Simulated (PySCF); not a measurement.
# C7H12O: a tour of settings, part 3 of 3

PySCF 2.14.0. Atoms count from 0.

### Step 5. Shielding tensors: PBE0/pcSseg-1

What the job is given:

```
{"job": {"kind": "nmr", "xc": "PBE0", "basis": "pcSseg-1", "pop": false, "scf": {"aux": "def2-qzvpp-jkfit"}}, "charge": 0, "multiplicity": 1}
O      2.750492    -0.776177    -0.163070
C      1.500208    -0.205093    -0.421167
C      1.151009     1.087211     0.347886
C     -0.103281     0.409299     0.928021
C     -1.432090     0.862909     0.329125
C     -1.512186     0.150537    -1.022891
C     -0.868424    -1.212587    -0.762055
C      0.269320    -0.905039     0.203717
H      2.844007    -0.894052     0.789186
H      1.451333    -0.111106    -1.507780
H      1.899931     1.350431     1.094017
H      0.958375     1.957289    -0.275506
H     -0.134276     0.377991     2.016917
H     -2.252742     0.534703     0.969328
H     -1.488193     1.946707     0.231714
H     -2.536214     0.062618    -1.382505
H     -0.934652     0.698617    -1.767746
H     -1.588698    -1.879388    -0.284547
H     -0.511982    -1.687366    -1.675539
H      0.532915    -1.756828     0.831075
```

With the program's defaults for keys left out, this is: GIAO PBE0/pcSseg-1 NMR shielding, non-relativistic, gas phase.

The program printed:

```text
final grid: 154128 points
cycle   1  E = -348.6212640409  dE =  1.179e+00  |g| = 6.710e-01  |ddm| = 3.964e+00
cycle   2  E = -348.5673509797  dE =  5.391e-02  |g| = 8.785e-01  |ddm| = 1.272e+00
cycle   3  E = -348.7141838447  dE = -1.468e-01  |g| = 6.660e-02  |ddm| = 7.692e-01
cycle   4  E = -348.7147952473  dE = -6.114e-04  |g| = 3.635e-02  |ddm| = 7.483e-02
cycle   5  E = -348.7150862676  dE = -2.910e-04  |g| = 7.261e-03  |ddm| = 3.879e-02
cycle   6  E = -348.7150966434  dE = -1.038e-05  |g| = 1.943e-03  |ddm| = 9.088e-03
cycle   7  E = -348.7150974859  dE = -8.424e-07  |g| = 3.113e-04  |ddm| = 1.844e-03
cycle   8  E = -348.7150975083  dE = -2.241e-08  |g| = 6.658e-05  |ddm| = 3.848e-04
cycle   9  E = -348.7150975092  dE = -9.821e-10  |g| = 2.353e-05  |ddm| = 1.047e-04
converged SCF energy = -348.7150975092

GIAO shielding tensors (ppm)
atom      isotropic    diamagn.    paramagn.     s11        s22        s33       span
  0 O      251.206     387.116    -135.909    232.905    255.932    264.781     31.875
  1 C      112.153     247.414    -135.261     89.291    103.510    143.657     54.366
  2 C      146.371     249.987    -103.616    125.976    139.574    173.562     47.586
  3 C      154.689     249.030     -94.341    128.414    165.816    169.838     41.423
  4 C      150.919     246.404     -95.486    128.910    156.766    167.080     38.170
  5 C      159.337     248.105     -88.768    132.515    170.410    175.086     42.571
  6 C      151.945     245.879     -93.934    130.222    159.327    166.286     36.064
  7 C      133.135     249.364    -116.229    118.268    123.554    157.582     39.314
  8 H       31.370      32.703      -1.334     23.430     30.579     40.100     16.670
  9 H       28.161      30.663      -2.502     23.770     29.549     31.164      7.394
 10 H       29.833      31.128      -1.296     26.573     27.720     35.204      8.632
 11 H       29.816      30.690      -0.874     26.418     28.201     34.828      8.410
 12 H       29.192      32.443      -3.251     24.040     28.301     35.236     11.196
 13 H       30.173      30.446      -0.272     24.854     27.861     37.805     12.952
 14 H       30.258      30.003       0.255     26.086     27.538     37.151     11.066
 15 H       29.941      29.330       0.611     25.051     26.968     37.804     12.752
 16 H       30.144      30.753      -0.609     26.888     27.441     36.102      9.214
 17 H       30.167      30.329      -0.162     24.804     27.805     37.893     13.089
 18 H       30.017      29.874       0.143     25.811     27.573     36.667     10.856
 19 H       29.507      32.916      -3.408     25.726     29.066     33.730      8.004
```

Run time: 19 s. Hardware: 1 thread of AMD EPYC 9R14, shared host; peak memory 0.82 GiB.

In short: δ C1 74.8, C7 53.8, C2 40.6, C4 36.0, H9 3.56, H12 2.52 ppm.

### Step 6. Shielding tensors: BP86/def2-SVPD

The job, as its differences from that of step 5:

```diff
@@ -1,2 +1,2 @@
-{"job": {"kind": "nmr", "xc": "PBE0", "basis": "pcSseg-1", "pop": false, "scf": {"aux": "def2-qzvpp-jkfit"}}, "charge": 0, "multiplicity": 1}
+{"job": {"kind": "nmr", "xc": "BP86", "basis": "def2-SVPD", "pop": false, "scf": {"aux": "def2-qzvpp-jkfit"}}, "charge": 0, "multiplicity": 1}
 O      2.750492    -0.776177    -0.163070
```

Method: GIAO BP86/def2-SVPD NMR shielding, non-relativistic, gas phase.

The program printed:

```text
final grid: 154128 points
cycle   1  E = -348.7670098828  dE =  8.249e-01  |g| = 8.190e-01  |ddm| = 9.362e+00
cycle   2  E = -348.3934790138  dE =  3.735e-01  |g| = 1.551e+00  |ddm| = 3.869e+00
cycle   3  E = -348.9202701481  dE = -5.268e-01  |g| = 1.605e-01  |ddm| = 2.764e+00
cycle   4  E = -348.9244384944  dE = -4.168e-03  |g| = 8.505e-02  |ddm| = 4.240e-01
cycle   5  E = -348.9260092536  dE = -1.571e-03  |g| = 1.951e-02  |ddm| = 2.401e-01
cycle   6  E = -348.9260857323  dE = -7.648e-05  |g| = 7.154e-03  |ddm| = 1.009e-01
cycle   7  E = -348.9260974264  dE = -1.169e-05  |g| = 1.310e-03  |ddm| = 1.528e-02
cycle   8  E = -348.9260977580  dE = -3.316e-07  |g| = 3.744e-04  |ddm| = 5.142e-03
cycle   9  E = -348.9260977628  dE = -4.770e-09  |g| = 1.048e-04  |ddm| = 1.685e-03
cycle  10  E = -348.9260977654  dE = -2.640e-09  |g| = 3.047e-05  |ddm| = 3.258e-04
cycle  11  E = -348.9260977656  dE = -1.517e-10  |g| = 1.841e-05  |ddm| = 1.123e-04
converged SCF energy = -348.9260977656

GIAO shielding tensors (ppm)
atom      isotropic    diamagn.    paramagn.     s11        s22        s33       span
  0 O      253.265     370.583    -117.318    233.885    258.677    267.233     33.347
  1 C      118.710     222.893    -104.183     96.167    108.932    151.032     54.865
  2 C      153.214     227.850     -74.636    133.740    146.394    179.509     45.769
  3 C      160.080     217.726     -57.646    134.215    170.314    175.711     41.497
  4 C      156.021     238.764     -82.743    134.053    161.716    172.293     38.240
  5 C      163.597     230.004     -66.406    137.403    174.010    179.378     41.974
  6 C      157.123     239.673     -82.550    135.572    164.982    170.816     35.244
  7 C      138.968     228.480     -89.512    123.848    130.246    162.810     38.962
  8 H       31.574      33.301      -1.727     24.219     30.671     39.831     15.612
  9 H       28.110      35.875      -7.765     23.988     28.973     31.368      7.380
 10 H       30.020      28.379       1.641     27.078     28.131     34.851      7.773
 11 H       29.924      28.711       1.213     26.866     28.423     34.483      7.617
 12 H       29.159      40.263     -11.104     24.391     28.450     34.637     10.246
 13 H       30.137      21.940       8.197     24.913     28.142     37.358     12.445
 14 H       30.282      28.789       1.493     26.416     27.835     36.594     10.178
 15 H       29.920      29.321       0.599     25.334     27.347     37.079     11.745
 16 H       30.042      27.935       2.107     26.764     27.683     35.680      8.916
 17 H       30.179      22.263       7.916     24.920     28.147     37.470     12.549
 18 H       30.049      30.872      -0.823     26.143     27.872     36.133      9.990
 19 H       29.476      40.139     -10.663     26.071     29.308     33.049      6.978
```

It took 44 s on 1 thread of AMD EPYC 9R14, shared host; peak memory 0.82 GiB.

This run: δ C1 71.7, C7 51.5, C2 37.2, C4 34.4, H9 3.72, H12 2.67 ppm.

### Step 7. Side by side: NMR shifts

Isotropic shieldings (ppm) of some atoms, chosen among heavy atoms and hydrogens apart, with basis size and wall time:

```csv
run,C1,C7,C2,C4,H10,H8,O0,functions,time
PBE0/MINI in acetonitrile,164.6,181.0,189.3,192.5,28.69,30.08,328.7,52,6.6 s
PBE0/IGLO-II in acetone,113.7,135.3,150.0,153.5,30.16,30.82,263.1,248,19 s
PBE0/pcSseg-1,112.2,133.1,146.4,150.9,29.83,31.37,251.2,196,19 s
BP86/def2-SVPD,118.7,139.0,153.2,156.0,30.02,31.57,253.3,259,44 s
```

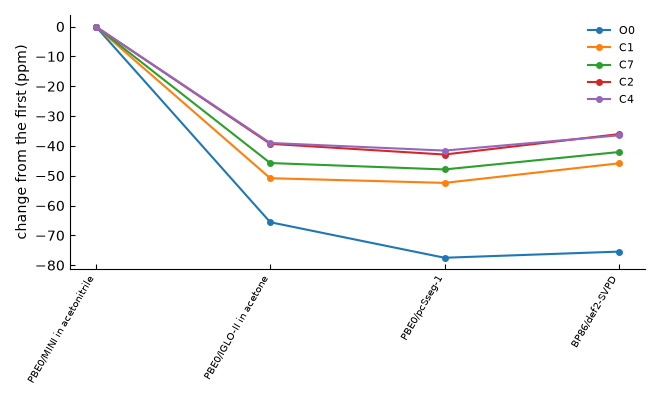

How five of the tabulated atoms move from run to run.

### Step 8. Outcome

The summary covers parts 1 to 3.

```
                                     quantity                                                                                       value
 shieldings of C, H (PBE0/MINI, acetonitrile)  C1 164.6, C7 181.0, C2 189.3, C4 192.5, C6 193.2, C3 194.6, C5 197.5, H9 27.7 ppm and more
largest coupling of the table (B3LYP/pcseg-1)                                                                     1J(C,H) C1–H9, 158.8 Hz
                 range of the shielding of O0                                                                          251.2 to 328.7 ppm
                property runs in this session                                             5, of which 0 failed and 1 gave unsound results
```

In words: Single values in the summary come from the first run of each kind that ended normally (PBE0/MINI; B3LYP/pcseg-1), which need not be the best level. A minimal basis gives no usable values, so read them as a test of settings alone. At PBE0/MINI: The largest span, 99 ppm, is at O0, where the paramagnetic term is -48 ppm. Of the pairs tabulated at B3LYP/pcseg-1, C1–H9 couples most strongly (158.8 Hz; Fermi contact 157.9 Hz). Couplings across rotatable bonds belong to this one conformer; where others are populated, the observed values are averages. In ppm, O0 moves most: its shielding spreads over 77.5 ppm, from 251.2 (PBE0/pcSseg-1) to 328.7 (PBE0/MINI in acetonitrile). A minimal basis is unusable for shieldings, so that end is no result. Couplings from bases without tight functions are rough.
